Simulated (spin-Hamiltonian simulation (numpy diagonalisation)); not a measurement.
# A silicon-centred radical: a simulated EPR spectrum

A spin Hamiltonian for a silicon-centred radical, solved numerically at 9.4 GHz and averaged over a powder, gives this EPR spectrum. It is a simulation with set parameters, not a fit to a sample.

Parameters: spin S = 1/2; g⊥ = 2.0085 and g∥ = 2.0013; A⊥(²⁹Si) = −929 MHz and A∥(²⁹Si) = −1117 MHz for the 4.7 % of Si atoms that are ²⁹Si; line width 0.25 mT from peak to peak.

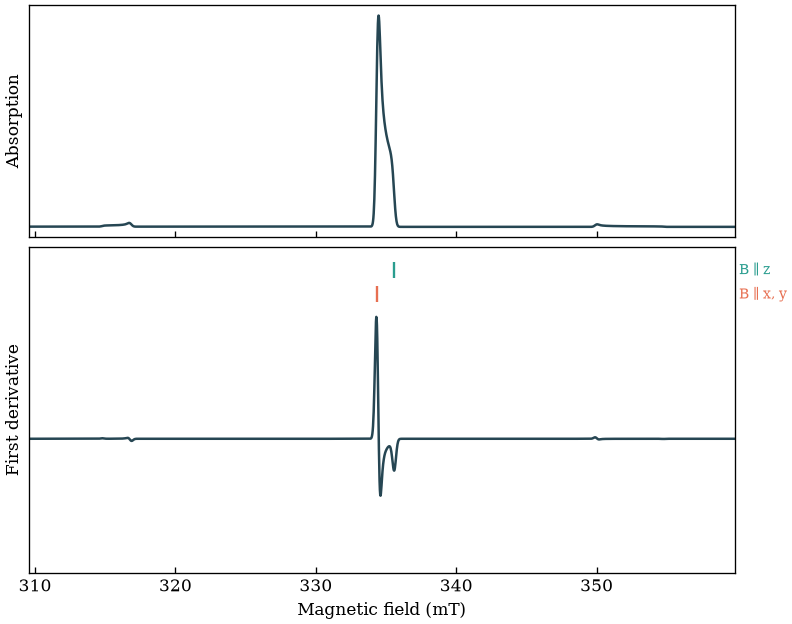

The marks above the curve show where single crystallites absorb with the field along the named axis, hyperfine splitting left out.

## Exercises

1. Where does the main signal, that of atoms without a nuclear spin, begin and end, and which g values belong to these fields?

## Answers

1. Apart from the line width, near 334.4 and 335.6 mT. With g = hν/(μ_B B) = 71.448 × ν (GHz) / B (mT) these are g = 2.009 and 2.001.
